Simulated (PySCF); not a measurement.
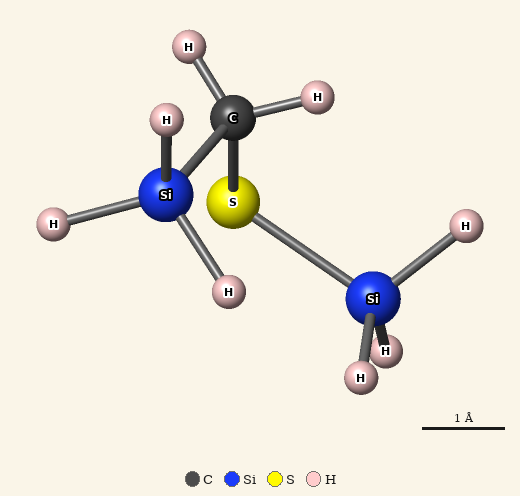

Fig. 1: The input geometry (ball-and-stick view, seen at a tilt).

## CH8SSi2: geometry relaxation

System: CH8SSi2, SMILES [SiH3]CS[SiH3].
Method: PBE0-D3(BJ)/def2-SVP geometry optimisation, gas phase (PySCF 2.14.0).

What the program printed:
```
step   0  E = -1019.32775553  max force = 0.038462
step   1  E = -1019.33312380  max force = 0.003840
step   2  E = -1019.33327381  max force = 0.001137
step   3  E = -1019.33330172  max force = 0.000245
step   4  E = -1019.33331382  max force = 0.000517
step   5  E = -1019.33333749  max force = 0.000796
step   6  E = -1019.33335414  max force = 0.000792
step   7  E = -1019.33336380  max force = 0.000350
optimisation converged
```

Trajectory as extended XYZ (Å, eV, eV/Å), 8 frames, from step=0 to step=7:
```
12
Properties=species:S:1:pos:R:3:forces:R:3 step=0 energy=-27737.32104
C     0.7304   -0.9769   -0.1120   -1.2605   1.9778  -0.3357
Si    1.7828    0.5667    0.2602   -0.1442  -0.9146  -0.1568
S    -0.5932   -0.5967   -1.3862    0.9704  -0.3409  -0.2760
Si   -2.1238    0.2110   -0.1964   -0.0545  -0.5533   0.0317
H     0.2072   -1.3553    0.7546   -0.0707  -0.3590   0.6805
H     1.3030   -1.7470   -0.5514    0.9511  -1.2664  -0.5846
H     0.9607    1.6058    0.8694   -0.3945   0.4784   0.2300
H     2.3940    1.0545   -0.9889    0.1677   0.1206  -0.2459
H     2.8142    0.1447    1.2308    0.3550   0.0306   0.2103
H    -2.4084   -0.7359    0.9045   -0.1587  -0.1147   0.2954
H    -1.7768    1.5033    0.3596    0.0948   0.8137   0.3747
H    -3.2516    0.2981   -1.1272   -0.4560   0.1279  -0.2237
12
Properties=species:S:1:pos:R:3:forces:R:3 step=1 energy=-27737.46711
C     0.7109   -0.9285   -0.1312    0.1798  -0.1975   0.1635
Si    1.8285    0.5349    0.3048   -0.0245   0.0982  -0.0945
S    -0.5355   -0.5083   -1.4008   -0.0306   0.0182  -0.0628
Si   -2.0910    0.3028   -0.1794   -0.1604   0.0540   0.0295
H     0.2261   -1.3535    0.7660    0.0219   0.0327  -0.0701
H     1.3154   -1.7426   -0.5654   -0.0237   0.0372   0.0111
H     0.9894    1.6157    0.9029    0.0319   0.0221   0.0075
H     2.4855    1.0402   -0.9382   -0.0232  -0.0060   0.0289
H     2.8927    0.1424    1.2827   -0.0533  -0.0484   0.0113
H    -2.4065   -0.6312    0.9483    0.0232  -0.0052  -0.0459
H    -1.7695    1.6372    0.4084    0.0393   0.0070   0.0034
H    -3.2655    0.4427   -1.0894    0.0193  -0.0124   0.0180
12
Properties=species:S:1:pos:R:3:forces:R:3 step=2 energy=-27737.47120
C     0.7185   -0.9344   -0.1265    0.0552  -0.0398   0.0585
Si    1.8241    0.5410    0.2993   -0.0200   0.0252  -0.0372
S    -0.5375   -0.5139   -1.3957    0.0089  -0.0119  -0.0325
Si   -2.0972    0.3049   -0.1794   -0.0389   0.0263   0.0300
H     0.2368   -1.3581    0.7702   -0.0082   0.0081  -0.0098
H     1.3251   -1.7452   -0.5609   -0.0108   0.0211  -0.0188
H     0.9923    1.6269    0.8986    0.0125   0.0034  -0.0025
H     2.4819    1.0432   -0.9420   -0.0049   0.0001   0.0021
H     2.8790    0.1372    1.2811   -0.0108  -0.0160   0.0186
H    -2.4162   -0.6379    0.9372   -0.0043  -0.0065  -0.0061
H    -1.7588    1.6322    0.4172    0.0131  -0.0049  -0.0014
H    -3.2674    0.4558   -1.0905    0.0082  -0.0051  -0.0008
12
Properties=species:S:1:pos:R:3:forces:R:3 step=3 energy=-27737.47196
C     0.7210   -0.9358   -0.1237   -0.0014   0.0126   0.0119
Si    1.8204    0.5457    0.2946    0.0046  -0.0083   0.0010
S    -0.5370   -0.5184   -1.3943   -0.0079  -0.0049  -0.0123
Si   -2.0970    0.3027   -0.1762    0.0046   0.0013   0.0053
H     0.2379   -1.3572    0.7727    0.0010  -0.0045   0.0049
H     1.3282   -1.7447   -0.5591    0.0028   0.0053  -0.0109
H     0.9913    1.6365    0.8875    0.0000   0.0005  -0.0041
H     2.4820    1.0416   -0.9467    0.0025  -0.0020  -0.0025
H     2.8675    0.1396    1.2846   -0.0001   0.0054   0.0068
H    -2.4275   -0.6486    0.9295   -0.0071  -0.0004   0.0012
H    -1.7453    1.6215    0.4314    0.0028  -0.0060   0.0018
H    -3.2610    0.4687   -1.0917   -0.0019   0.0011  -0.0032
12
Properties=species:S:1:pos:R:3:forces:R:3 step=4 energy=-27737.47228
C     0.7220   -0.9343   -0.1210   -0.0240   0.0266  -0.0110
Si    1.8215    0.5486    0.2912    0.0065  -0.0109   0.0117
S    -0.5375   -0.5197   -1.3931   -0.0044  -0.0007   0.0087
Si   -2.0992    0.2988   -0.1741    0.0164  -0.0113  -0.0071
H     0.2388   -1.3539    0.7761    0.0063  -0.0080   0.0054
H     1.3294   -1.7428   -0.5566    0.0037  -0.0034  -0.0047
H     0.9940    1.6451    0.8754   -0.0041   0.0012  -0.0039
H     2.4870    1.0358   -0.9513    0.0056  -0.0036  -0.0021
H     2.8637    0.1457    1.2881    0.0013   0.0085  -0.0008
H    -2.4430   -0.6613    0.9201   -0.0061   0.0018   0.0020
H    -1.7392    1.6082    0.4483    0.0005  -0.0029   0.0037
H    -3.2569    0.4814   -1.0944   -0.0017   0.0026  -0.0017
12
Properties=species:S:1:pos:R:3:forces:R:3 step=5 energy=-27737.47293
C     0.7229   -0.9285   -0.1144   -0.0402   0.0312  -0.0409
Si    1.8254    0.5564    0.2822    0.0014  -0.0040   0.0205
S    -0.5376   -0.5204   -1.3897   -0.0019   0.0106   0.0343
Si   -2.1046    0.2863   -0.1683    0.0230  -0.0246  -0.0251
H     0.2400   -1.3428    0.7852    0.0139  -0.0105   0.0056
H     1.3299   -1.7382   -0.5482    0.0026  -0.0141   0.0097
H     1.0009    1.6690    0.8392   -0.0074   0.0003  -0.0044
H     2.5039    1.0167   -0.9636    0.0084  -0.0053   0.0002
H     2.8553    0.1661    1.2971    0.0048   0.0070  -0.0092
H    -2.4860   -0.6979    0.8915   -0.0018   0.0030   0.0024
H    -1.7254    1.5679    0.4982   -0.0012   0.0023   0.0053
H    -3.2440    0.5171   -1.1006   -0.0015   0.0042   0.0018
12
Properties=species:S:1:pos:R:3:forces:R:3 step=6 energy=-27737.47338
C     0.7226   -0.9216   -0.1089   -0.0293   0.0175  -0.0407
Si    1.8298    0.5636    0.2742   -0.0036   0.0036   0.0164
S    -0.5369   -0.5177   -1.3865    0.0019   0.0142   0.0326
Si   -2.1098    0.2737   -0.1637    0.0149  -0.0224  -0.0231
H     0.2406   -1.3305    0.7937    0.0121  -0.0062   0.0045
H     1.3284   -1.7347   -0.5382   -0.0009  -0.0145   0.0138
H     1.0075    1.6911    0.8034   -0.0066  -0.0005  -0.0036
H     2.5224    0.9965   -0.9739    0.0070  -0.0038   0.0017
H     2.8490    0.1864    1.3047    0.0044   0.0024  -0.0099
H    -2.5245   -0.7329    0.8620    0.0013   0.0022   0.0012
H    -1.7166    1.5276    0.5461   -0.0005   0.0042   0.0037
H    -3.2321    0.5502   -1.1044   -0.0007   0.0034   0.0034
12
Properties=species:S:1:pos:R:3:forces:R:3 step=7 energy=-27737.47365
C     0.7215   -0.9155   -0.1057   -0.0049  -0.0020  -0.0180
Si    1.8333    0.5689    0.2685   -0.0045   0.0064   0.0050
S    -0.5352   -0.5121   -1.3847    0.0028   0.0108   0.0111
Si   -2.1132    0.2638   -0.1608    0.0012  -0.0098  -0.0084
H     0.2400   -1.3192    0.7996    0.0043   0.0011   0.0028
H     1.3253   -1.7335   -0.5291   -0.0035  -0.0074   0.0087
H     1.0116    1.7071    0.7752   -0.0029  -0.0012  -0.0016
H     2.5383    0.9805   -0.9800    0.0027  -0.0005   0.0018
H     2.8447    0.2015    1.3099    0.0021  -0.0013  -0.0045
H    -2.5493   -0.7599    0.8388    0.0024   0.0002  -0.0002
H    -1.7124    1.4965    0.5816    0.0003   0.0026   0.0007
H    -3.2240    0.5736   -1.1047   -0.0001   0.0012   0.0026
```

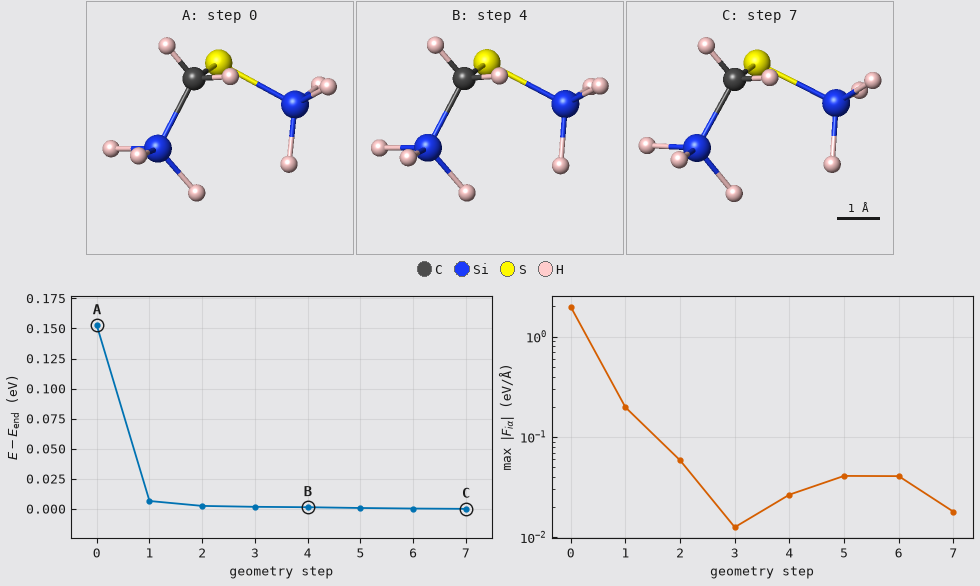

Fig. 2: Frames of the relaxation (ball-and-stick view, seen at a tilt) above the curves, on which the letters mark them (steps are counted from 0).

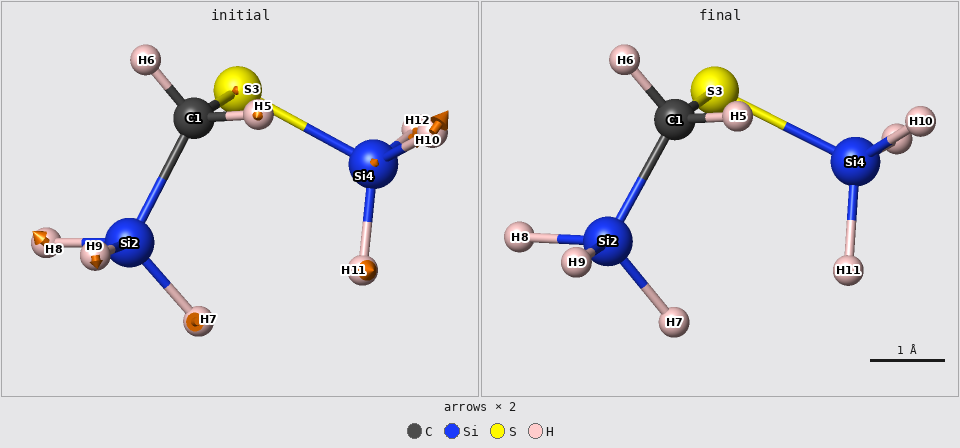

Fig. 3: Before (left) and after (right) the relaxation, at one scale (ball-and-stick view, seen at a tilt). The orange arrows give the displacements, magnified 2 times. The energy falls by 0.153 eV in 7 geometry steps. The largest force component goes from 2 to 0.018 eV/Å. The largest moves after the best rigid fit, 0.20 Å, are those of H10 and H11. By element the largest moves are H 0.20 Å, Si 0.05 Å, S 0.04 Å, C 0.03 Å. Among the contacts that change: C1–H6 1.055 → 1.101 Å, Si4–H11 1.449 → 1.494 Å, S3–Si4 2.100 → 2.142 Å, C1–S3 1.876 → 1.838 Å. Among the angles that change: S3–C1–H5 105.9° → 110.7°, C1–Si2–H9 106.4° → 110.0°, H5–C1–H6 109.9° → 106.5°. (Atoms are counted from 1 in the order of the input.)

The run was set up as follows.

Input file:
```
{"job": {"xc": "PBE0", "basis": "def2-SVP", "d3": "d3bj", "grid": 2, "kind": "geom", "shake": 0.01}, "charge": 0, "multiplicity": 1}
C      0.730375    -0.976865    -0.111968
Si     1.782766     0.566674     0.260171
S     -0.593219    -0.596687    -1.386235
Si    -2.123794     0.211004    -0.196355
H      0.207239    -1.355269     0.754547
H      1.302951    -1.747009    -0.551399
H      0.960690     1.605745     0.869389
H      2.394015     1.054505    -0.988868
H      2.814248     0.144730     1.230781
H     -2.408382    -0.735891     0.904539
H     -1.776830     1.503337     0.359561
H     -3.251566     0.298142    -1.127161
```

The first line tells a small driver script what to run in PySCF; the rest is the geometry in Å.

Run as:
```bash
OMP_NUM_THREADS=1 python <driver script> task.json out
```

Key numbers:

```tsv
quantity	value
outcome	converged
total energy	−1019.333364 hartree
dipole moment	1.23 D
point group	C1
hardware	1 CPU thread, shared host
wall time	43 s
peak memory	0.57 GiB
```

Hardware: one thread of Arm Neoverse V1. The machine was shared with other jobs.
